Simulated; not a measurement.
Run report: GaBAs$_{2}$, single-point calculation

System: GaBAs$_{2}$ (4 atoms in the cell).
Method: DFT, r2SCAN, plane waves, PAW, no spin polarisation.

The structure was built on a prototype by a generator; it need not be a known phase. The geometry comes from this level: r2SCAN. It belongs to a series of runs on one base structure; here: drawn settings.

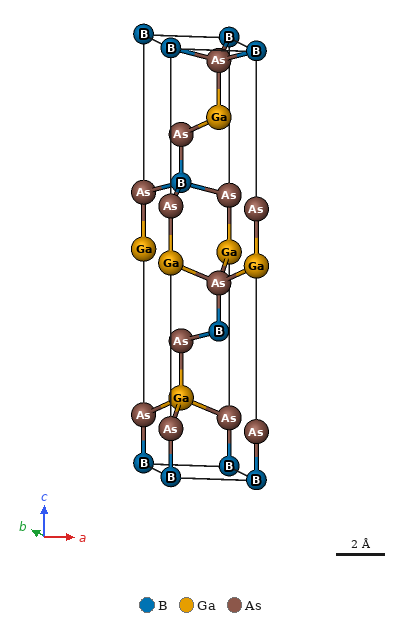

Figure 1. The structure as given in the input (ball-and-stick view of the cell 3 times as large as that of the calculation, set on its symmetry axes, seen slightly off an axis). An atom can appear more than once, as a periodic image.

## Results in brief

```csv
quantity,value
outcome,converged
space group (tolerance 0.01 Å),R3m (160)
electrons treated,46
free energy,−13676.0111 eV
Fermi energy,9.706 eV
gap on the k-point mesh,0.61 eV
hardware,"4 threads of Arm Neoverse V1, 24 GiB of memory available, shared host"
wall time,4.1 s (CPU time 15 s)
peak memory,0.44 GiB
```

## Remarks

Settings chosen away from the usual ones: drawn settings.

## The input
```yaml
crystal:
  lattice:
    - [1.8475396873, 1.0666775358, 6.1299097898]
    - [-1.8475396873, 1.0666775358, 6.1299097898]
    - [0.0, -2.1333550716, 6.1299097898]
  atoms:
    - { symbol: B, position: [0.9981151054, -0.0018848946, -0.0018848946] }
    - { symbol: Ga, position: [0.4993012128, 0.4993012128, 0.4993012128] }
    - { symbol: As, position: [0.3668791381, 0.3668791381, 0.3668791381] }
    - { symbol: As, position: [0.8857045437, 0.8857045437, 0.8857045437] }
kpoints:
  mp_grid: { grid: [4, 4, 4] }
hamiltonian:
  xc: r2scan
scf:
  occupations: { method: fixed }
output:
  optics:
    e_range: [0, 6]
    de: 0.2
    sigma: 0.05
    scissors: 0.3
    scheme: fermi_dirac
    bands: scf
    kdotp_interpolation: "off"
  write_density: true
  write_potential: true
  elf: true
  volumetric_format: npy
```

Command:
```bash
dft run input.yaml --threads 4 --pin off --max-ram 3686MiB --backend cpu --events-out ev --progress --plain --runs-dir out
```

## What the program printed
```
basis.fft_grid_basis auto: the FFT boxes are laid along the combinations [[1, -1, 0], [0, 1, 0], [0, -1, 1]] of the cell's own vectors, 3.695, 6.491 and 3.695 Å long. The dense box has 27×48×27 points. Along the cell's own vectors, as sized, it would have 48×48×48, 3.16 times as many. Of the 6 symmetry operations that the crystal satisfies within crystal.symmetry.tolerance (time reversal apart; of a slab, those that keep its plane) the dense box along the cell's own vectors carries 6, and the one as laid loses 4 of those. basis.fft_grid_basis: typed keeps the cell's own vectors: state it where this run's energies or levels are differenced outside the engine with another run's, or held beside a run that keeps those vectors. Those combinations have planes normal to reciprocal vector 3, as the cell's own vectors have. Each planar average written beside output.write_density, output.write_potential has a row for each plane of the box: 27. The volumetric files lie along those combinations, not along the cell's own vectors: a cube or XSF file states them, and fields.json those of NumPy files.
Engine: dft, aarch64-unknown-linux-gnu
Pseudopotentials: kind: paw
Pseudopotential: B, paw, valence charge 3, recommended cutoff 500 eV (meta_gga), B.paw
Pseudopotential: Ga, paw, valence charge 13, recommended cutoff 500 eV (meta_gga), Ga.paw
Pseudopotential: As, paw, valence charge 15, recommended cutoff 500 eV (meta_gga), As.paw
Functional definition: r2SCAN
  parameter k0 = 0.174
  parameter k1 = 0.065
  parameter a1 = 4.9479
  exchange = r2scan_x(k0 = k0, k1 = k1, a1 = a1)
  correlation = r2scan_c
Crystal: 4 atoms, lattice volume = 72.482 Å³
Basis set: ecut = 500 eV, 1853 PW (Γ), FFT grids on a1−a2, a2, −a2+a3, exchange–correlation on 108×192×108 points (64 copies of the dense FFT grid, shifted against one another)
Bands: 28, of which v1, the nominal top of the filled ones, is band 23 counted from 1 (22 counted from 0)
Symmetry: 6 space group operations
Space group: R3m (ITA 160), of the structure as read, at distance tolerance 4.2e-5 Å
k-points: 13 of 64 (time reversal used)
Non-local potential: B, projectors of the file, l = 0: 2, l = 1: 2, l = 2: 1
Non-local potential: Ga, projectors of the file, l = 0: 2, l = 1: 2, l = 2: 3, l = 3: 1
Non-local potential: As, projectors of the file, l = 0: 2, l = 1: 2, l = 2: 3, l = 3: 1
PAW form: soft (Blöchl's): semilocal exchange-correlation on the pseudo side does not see the compensation charge
PAW frozen core: B, regenerated for the run's functional (the file was generated under x = pbe(κ = 0.804, μ = 0.2195149727645171), c = pbe(β = 0.06672455060314922))
PAW frozen core: Ga, regenerated for the run's functional (the file was generated under x = pbe(κ = 0.804, μ = 0.2195149727645171), c = pbe(β = 0.06672455060314922))
PAW frozen core: As, regenerated for the run's functional (the file was generated under x = pbe(κ = 0.804, μ = 0.2195149727645171), c = pbe(β = 0.06672455060314922))
PAW one-centre angular grid: B, 302 points (default); XC on 160 Gauss nodes
PAW one-centre angular grid: Ga, 590 points (default); XC on 160 Gauss nodes
PAW one-centre angular grid: As, 590 points (default); XC on 160 Gauss nodes
Initial density: superposition of atomic densities (neutral atoms: chi_scale 0, normalization atom), corrected by the library's trained network
Initial wavefunctions: pseudopotential atomic-orbital guess
Functional: x = r2scan, c = r2scan; τ floored in thin density (d = 2e-4 eV/Å³)
SCF iter   1: F=—  HF=-13675.981380 eV  |F-HF|=—  |Δ(HF+E_count)|=         —  Δρ=8.35e-3  dr2=4.47e-2  dr2_τ=6.12e-2  ethr=1.77e-3  ⟨swp⟩=4.8  Hψ=1296  notcnv=0  defer=36
preconditioner: auto → Resta (q_TF=auto, 2.529 Å⁻¹)  ε∞=3.6  [insulator: Δε(μ)=0.715 eV  Ē_g=13.788 eV  n_scr=22 (ndim 8)  ℏωp=22.2 eV  f_vac=0.028  ε∞_Penn≈3.6]
SCF iter   2: F=—  HF=-13676.011687 eV  |F-HF|=—  |Δ(HF+E_count)|=   3.03e-2  Δρ=2.92e-3  dr2=5.62e-3  dr2_τ=1.86e-4  ethr=9.72e-5  ⟨swp⟩=2.8  Hψ=808  notcnv=0  defer=37
SCF iter   3: F=—  HF=-13676.011039 eV  |F-HF|=—  |Δ(HF+E_count)|=   6.48e-4  Δρ=1.90e-3  dr2=1.79e-3  dr2_τ=2.22e-5  ethr=1.22e-5  ⟨swp⟩=2.0  Hψ=546  notcnv=0  defer=39
SCF iter   4: F=—  HF=-13676.011052 eV  |F-HF|=—  |Δ(HF+E_count)|=   1.33e-5  Δρ=3.95e-4  dr2=1.15e-4  dr2_τ=2.58e-6  ethr=3.88e-6  ⟨swp⟩=2.0  Hψ=548  notcnv=0  defer=37
SCF iter   5: F=—  HF=-13676.011059 eV  |F-HF|=—  |Δ(HF+E_count)|=   6.31e-6  Δρ=1.50e-4  dr2=2.15e-5  dr2_τ=2.37e-7  ethr=2.51e-7  ⟨swp⟩=2.0  Hψ=654  notcnv=0  defer=27
SCF iter   6: F=—  HF=-13676.011059 eV  |F-HF|=—  |Δ(HF+E_count)|=   6.98e-7  Δρ=5.08e-5  dr2=2.58e-6  dr2_τ=3.52e-8  ethr=4.67e-8  ⟨swp⟩=2.0  Hψ=520  notcnv=0  defer=13
SCF iter   7: F=—  HF=-13676.011059 eV  |F-HF|=—  |Δ(HF+E_count)|=   1.45e-7  Δρ=1.40e-5  dr2=1.48e-7  dr2_τ=2.68e-9  ethr=5.60e-9  ⟨swp⟩=2.0  Hψ=455  notcnv=0  defer=13
SCF iter   8: F=—  HF=-13676.011059 eV  |F-HF|=—  |Δ(HF+E_count)|=   3.32e-8  Δρ=3.56e-6  dr2=1.15e-8  dr2_τ=2.21e-10  ethr=3.21e-10  ⟨swp⟩=2.0  Hψ=650  notcnv=0  defer=13
SCF iter   9: F=—  HF=-13676.011059 eV  |F-HF|=—  |Δ(HF+E_count)|=  8.59e-10  Δρ=1.75e-6  dr2=2.23e-9  dr2_τ=3.21e-11  ethr=2.51e-11  ⟨swp⟩=2.0  Hψ=650  notcnv=0  defer=13
SCF iter  10: F=—  HF=-13676.011059 eV  |F-HF|=—  |Δ(HF+E_count)|=  5.64e-11  Δρ=5.98e-7  dr2=3.82e-10  dr2_τ=8.69e-12  ethr=4.85e-12  ⟨swp⟩=2.0  Hψ=650  notcnv=0  defer=13
SCF iter  11: F=—  HF=-13676.011059 eV  |F-HF|=—  |Δ(HF+E_count)|=  7.46e-11  Δρ=2.80e-7  dr2=4.37e-11  dr2_τ=9.59e-13  ethr=1.00e-12  ⟨swp⟩=2.0  Hψ=585  notcnv=0  defer=13
SCF iter  12: F=-13676.011059 eV  HF=-13676.011059 eV  |F-HF|=0.00e0  |Δ(HF+E_count)|=  2.91e-11  Δρ=7.57e-8  dr2=4.11e-12  dr2_τ=6.49e-14  ethr=1.00e-12  ⟨swp⟩=8.8  Hψ=1448  notcnv=0
SCF 1 converged in 12 iterations: F = -13676.011059 eV  dr2 = 4.11e-12
  greatest PAW one-centre occupation: 0.999 electrons in one spin orbital (limit 2), on the As atom at site 2 (counted from 0), in its partial waves of l = 2
```

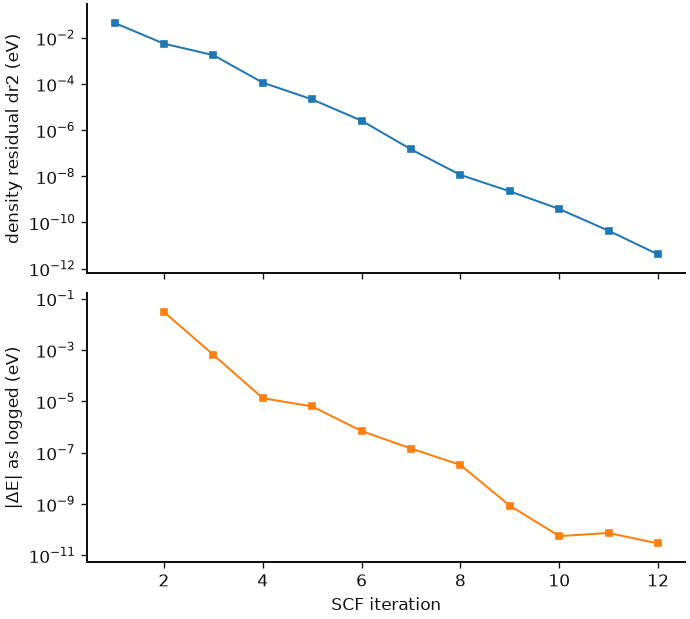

Figure 2. Convergence of the self-consistent field: density residual dr2 and size of the energy change against the SCF iteration. The residual falls at every step.

```
NSCF: frozen V_eff on 1 k-points
NSCF: frozen V_eff on 1 k-points
NSCF: frozen V_eff on 1 k-points
SCF converged after 12 iterations
Free energy (F): -13676.011059 eV
Harris-Foulkes:  -13676.011059 eV  (|F-HF|=0.00e0)
Internal energy: -13676.011059 eV  (E = F + TS)
E sigma→0 (E₀):  -13676.011059 eV
Fermi energy:    9.705639 eV
--- Per-component energies (eV) ---
  E_band       = -550.128118
  E_kinetic    = 367.585576
  E_local      = -5716.644197  (includes V_loc(G=0)·N_el)
  E_nonlocal   = -901.363958
  E_hartree    = 2971.914553
  E_xc         = -241.711533
  E_vxc        = -268.784006  (∫ρ·V_xc dr)
  E_paw        = -5779.827687  (= ΣΔE_a)
  E_vpaw       = 11.471851  (= ΣTr[D̂ρ^β])
  E_aug_tail   = -0.000052  (compensation charges beyond the density's cutoff)
  E_vtau       = 13.777514  (kinetic-family band-sum trace: ∫τ·v_τ [+ j·A + Jᵃ·Aᵃ] dr)
  E_ewald      = -4372.377434
  E_core_change = -3.586327  (= ΣΔE_core)
  E_smearing   = -0.000000  (= −TS)
  E_closure    = 0.000000  (closes the sum)
  Σ components = -13676.011059   (vs F -13676.011059, Δ=0.00e0)
--- Band table (eV; the first three rows and the last of 13) ---
  k-point 0: bands = ["-27.3953", "-27.3857", "-27.3857", "-27.3764", "-27.3764", "-26.6199", "-26.6029", "-26.6029", "-26.5775", "-26.5775", "-6.1255", "-6.0660", "-6.0660", "-5.9586", "-5.9586", "-5.2877", "-2.8623", "1.1453", "7.3557", "7.3557", "8.8673", "9.7056", "9.7056", "10.3181", "11.8462", "12.4966", "12.4966", "13.1082"]
  k-point 1: bands = ["-27.3941", "-27.3860", "-27.3847", "-27.3767", "-27.3753", "-26.6188", "-26.6036", "-26.6027", "-26.5776", "-26.5755", "-6.1800", "-6.0669", "-6.0439", "-5.9760", "-5.9535", "-4.4597", "-2.3372", "1.6064", "4.3883", "5.7226", "6.5000", "7.5721", "8.2678", "11.3656", "12.6335", "13.1403", "14.5525", "14.5837"]
  k-point 2: bands = ["-27.3932", "-27.3862", "-27.3841", "-27.3769", "-27.3738", "-26.6177", "-26.6043", "-26.6026", "-26.5776", "-26.5735", "-6.2358", "-6.0419", "-6.0292", "-5.9878", "-5.9404", "-2.7661", "-2.3359", "1.7074", "2.4717", "4.8178", "5.1817", "5.8973", "7.3926", "11.0079", "12.5217", "14.2773", "14.7048", "15.3615"]
  k-point 12: bands = ["-27.3953", "-27.3857", "-27.3857", "-27.3764", "-27.3764", "-26.6199", "-26.6029", "-26.6029", "-26.5775", "-26.5775", "-6.1460", "-6.0662", "-6.0662", "-5.9585", "-5.9585", "-4.6822", "-4.0510", "3.8452", "4.8489", "7.5122", "7.5122", "9.1817", "9.1817", "10.4415", "12.7407", "13.1671", "13.1671", "14.8785"]
```

## File rho_z.tsv
```
# z_ang	rho[e/angstrom^3]
# format = dft-planar-average/11
# lattice	1.847539687	1.066677536	6.129909790
# lattice	-1.847539687	1.066677536	6.129909790
# lattice	0.000000000	-2.133355072	6.129909790
# sites	4
# site	5	1.847539687	1.066677536	6.095247088
# site	31	0.000000000	0.000000000	9.182014177
# site	33	0.000000000	0.000000000	6.746808061
# site	33	0.000000000	0.000000000	16.287866860
0.000000	4.969538e-1
0.240390	3.784411e-1
0.480780	3.124037e-1
0.721170	2.864595e-1
0.961560	2.888176e-1
1.201950	3.216603e-1
1.442340	3.995704e-1
1.682730	5.337948e-1
1.923120	7.095803e-1
2.163510	8.814505e-1
2.403901	1.007249e0
2.644291	1.087716e0
2.884681	1.142143e0
3.125071	1.138411e0
3.365461	1.012705e0
3.605851	7.804788e-1
3.846241	5.461264e-1
4.086631	3.921679e-1
4.327021	3.275840e-1
4.567411	3.319317e-1
4.807801	3.970048e-1
5.048191	5.218234e-1
5.288581	6.835546e-1
5.528971	8.234116e-1
5.769361	8.728593e-1
6.009751	8.047267e-1
6.250141	6.561812e-1
```

## File optics_head.txt
```
# E[eV]	eps2_xx	eps2_yy	eps2_zz	eps2_xy	eps2_xz	eps2_yz	eps1_xx	eps1_yy	eps1_zz	eps1_xy	eps1_xz	eps1_yz	loss_summed_bands_xx	loss_summed_bands_yy	loss_summed_bands_zz
# format = dft-optics/6
# eps_inf(xx yy zz) = 19.259362 19.259362 11.604512
# eps_inf_bands = summed_by_request
# eps_inf_summed_bands(xx yy zz) = 19.259362 19.259362 11.604512
# k_sum = mesh_points (output.optics.kdotp_interpolation: off)
# eps_inf_relative_error = 0.5499
# f_sum_n_eff(xx yy zz) = 15.358545 15.358545 13.497873 of n_electrons = 46.000000
# f_sum_n_eff_momentum_only(xx yy zz) = 14.943295 14.943295 12.697324
# loss_f_sum_n_eff(xx yy zz) = 16.395422 16.395422 14.290851
# perfect_screening_sum(xx yy zz) = 0.948077 0.948077 0.913827
# perfect_screening_sum_on_rows(xx yy zz) = 0.951684 0.951684 0.899399
# the maxima of the summed bands' own loss function (the loss_summed_bands columns) are measured between the rows too: peak_sampling_summed_bands says what part of their heights the rows count for, and missed_extrema_summed_bands lists those of which they count for under four fifths, the half width
# peak_sampling_summed_bands_xx(least_part_sampled least_sampled_at_ev n_extrema n_missed) = 4.879315e-1 2.6936241537603807 13 6
# missed_extrema_summed_bands_xx_0(kind at_ev height curvature_half_width_ev lorentzian_area_ev part_sampled) = finite 1.02920628312797 8.211226e-2 5.802480e-2 1.496827e-2 7.978601e-1
# missed_extrema_summed_bands_xx_1(kind at_ev height curvature_half_width_ev lorentzian_area_ev part_sampled) = finite 1.3271230015511004 4.130288e-2 8.955807e-2 1.162077e-2 4.951681e-1
# missed_extrema_summed_bands_xx_2(kind at_ev height curvature_half_width_ev lorentzian_area_ev part_sampled) = finite 2.6936241537603807 5.296771e-2 9.139098e-2 1.520773e-2 4.879315e-1
# missed_extrema_summed_bands_xx_3(kind at_ev height curvature_half_width_ev lorentzian_area_ev part_sampled) = finite 3.952926479016402 1.196762e-1 6.000417e-2 2.256000e-2 5.928291e-1
# missed_extrema_summed_bands_xx_4(kind at_ev height curvature_half_width_ev lorentzian_area_ev part_sampled) = finite 5.653504841347114 3.623411e-2 9.952148e-2 1.132881e-2 7.480111e-1
# missed_extrema_summed_bands_xx_5(kind at_ev height curvature_half_width_ev lorentzian_area_ev part_sampled) = finite 5.903388497695587 3.727979e-2 1.474814e-1 1.727271e-2 6.997291e-1
# peak_sampling_summed_bands_yy(least_part_sampled least_sampled_at_ev n_extrema n_missed) = 4.879315e-1 2.693624153760381 13 6
# missed_extrema_summed_bands_yy_0(kind at_ev height curvature_half_width_ev lorentzian_area_ev part_sampled) = finite 1.02920628312797 8.211226e-2 5.802480e-2 1.496827e-2 7.978601e-1
# missed_extrema_summed_bands_yy_1(kind at_ev height curvature_half_width_ev lorentzian_area_ev part_sampled) = finite 1.3271230015511004 4.130288e-2 8.955807e-2 1.162077e-2 4.951681e-1
# missed_extrema_summed_bands_yy_2(kind at_ev height curvature_half_width_ev lorentzian_area_ev part_sampled) = finite 2.693624153760381 5.296771e-2 9.139098e-2 1.520773e-2 4.879315e-1
# missed_extrema_summed_bands_yy_3(kind at_ev height curvature_half_width_ev lorentzian_area_ev part_sampled) = finite 3.952926479016402 1.196762e-1 6.000417e-2 2.256000e-2 5.928291e-1
# missed_extrema_summed_bands_yy_4(kind at_ev height curvature_half_width_ev lorentzian_area_ev part_sampled) = finite 5.653504841347114 3.623411e-2 9.952148e-2 1.132881e-2 7.480111e-1
# missed_extrema_summed_bands_yy_5(kind at_ev height curvature_half_width_ev lorentzian_area_ev part_sampled) = finite 5.903388497695587 3.727979e-2 1.474814e-1 1.727271e-2 6.997291e-1
# peak_sampling_summed_bands_zz(least_part_sampled least_sampled_at_ev n_extrema n_missed) = 3.560848e-2 3.486010339455923 8 5
# missed_extrema_summed_bands_zz_0(kind at_ev height curvature_half_width_ev lorentzian_area_ev part_sampled) = finite 3.486010339455923 6.377974e-1 1.652725e-2 3.311565e-2 3.560848e-2
# missed_extrema_summed_bands_zz_1(kind at_ev height curvature_half_width_ev lorentzian_area_ev part_sampled) = finite 3.697430244417652 1.815646e-2 1.299543e-1 7.412620e-3 6.401679e-1
# missed_extrema_summed_bands_zz_2(kind at_ev height curvature_half_width_ev lorentzian_area_ev part_sampled) = finite 4.766128413747431 7.553971e-2 6.530342e-2 1.549748e-2 7.335662e-1
# missed_extrema_summed_bands_zz_3(kind at_ev height curvature_half_width_ev lorentzian_area_ev part_sampled) = finite 5.107787463249175 3.741527e-2 1.585298e-1 1.863416e-2 7.471923e-1
# missed_extrema_summed_bands_zz_4(kind at_ev height curvature_half_width_ev lorentzian_area_ev part_sampled) = finite 5.727823669851389 9.512686e-2 6.089004e-2 1.819698e-2 4.157888e-1
# n_bands = 28
# the loss_summed_bands columns' heights are not shown to be converged in n_bands (the SCF's count)
# valid_up_to_ev = 3.202536
# loss_band_truncation_warned_of = loss_summed_bands_xx loss_summed_bands_yy loss_summed_bands_zz
# least_direct_gap_ev = 6.124467e-1 at k(fractional) = 0.000000 0.000000 0.000000, k_point = 0, channel = 0, bands = 22 23 (counted from 0)
# evaluated_top_ev = 44.400000
# all_electron_strengths = true
```

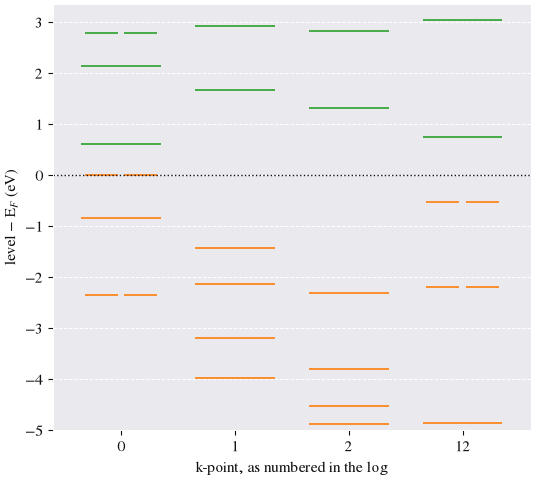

Figure 3. Kohn–Sham levels near the Fermi level (dotted) at the few k-points that the log prints; levels within 0.02 eV of each other stand side by side. Among these points the highest filled and lowest empty levels are 0.61 eV apart, which is the gap on the mesh.
